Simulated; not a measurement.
# Electrostatic potential of Pb(311)

A slab of Pb(311) between vacuum on both sides (r²SCAN, 18 × 10 k-points in the plane). The curve is the electrostatic potential energy of an electron, averaged over planes parallel to the surface; zero is the Fermi level.

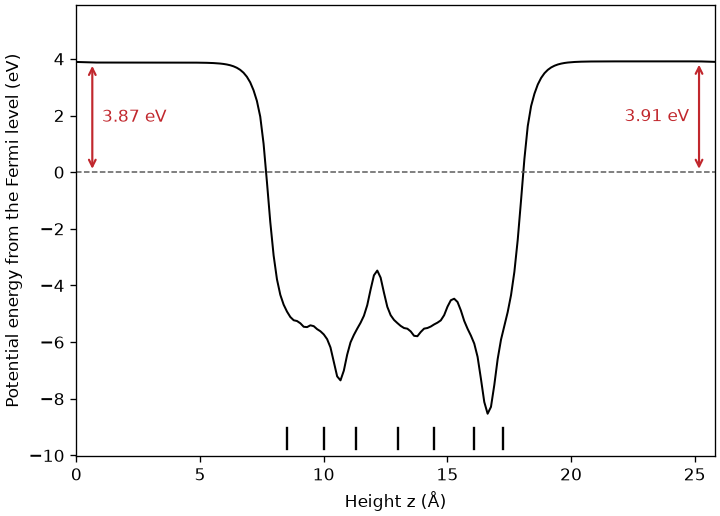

Away from the slab the potential is flat, and its height above the Fermi level is the work function: 3.91 eV on the upper face and 3.87 eV on the lower one. The difference of 0.04 eV is the step that the slab's dipole makes between its two sides. The ticks at the foot mark the seven atomic layers, 8.7 Å from the first to the last. Near the atoms the curve depends on how their cores are smoothed; only its flat parts count here. With so few layers the work function can still change by about a tenth of an eV as the slab grows.

Values given without a source come from calculations.

Cost of the run (SCF and DOS, r2SCAN, Pb, 7 atoms, k-mesh 18×10×1, cutoff 500 eV): 3.6 min of wall time on 4 threads of Arm Neoverse V2, shared host.
